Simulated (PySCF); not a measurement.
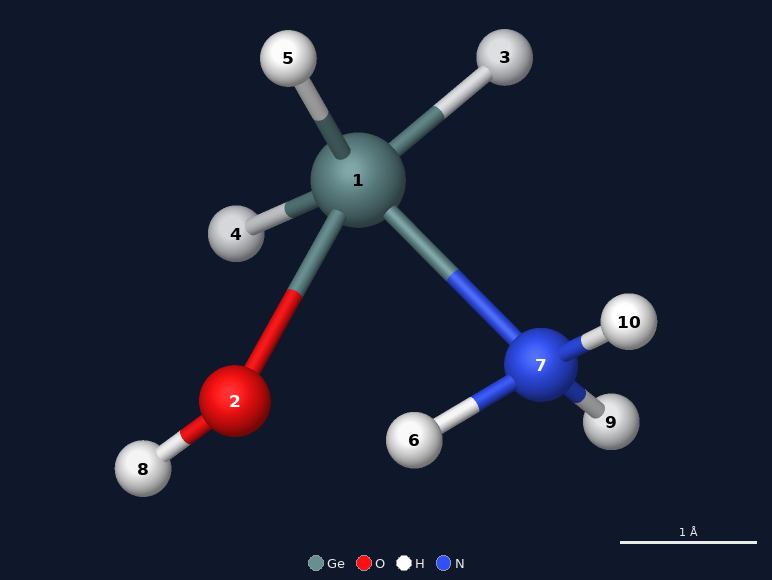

The view is orthographic, and the bar gives the scale. The computed structure is the end point of a PBE0-D4/def2-TZVP saddle-point search.

Reconstruct the coordinates (Å) as seen: x to the right, y up, z towards the viewer, origin at the mean of the atomic positions.

```xyz
10
GeH7NO
Ge  -0.28   0.85  -0.36
O   -1.19  -0.79   0.73
H    0.80   1.75  -1.07
H   -1.18   0.45  -1.54
H   -0.80   1.75   0.77
H    0.13  -1.07   0.59
N    1.07  -0.52   0.22
H   -1.87  -1.28   0.28
H    1.59  -0.94  -0.54
H    1.72  -0.20   0.93
```

The calculation behind this (10 atoms in its input) took 81 s (wall time) on 4 threads of Arm Neoverse V1. The host was shared, so the time is rough.
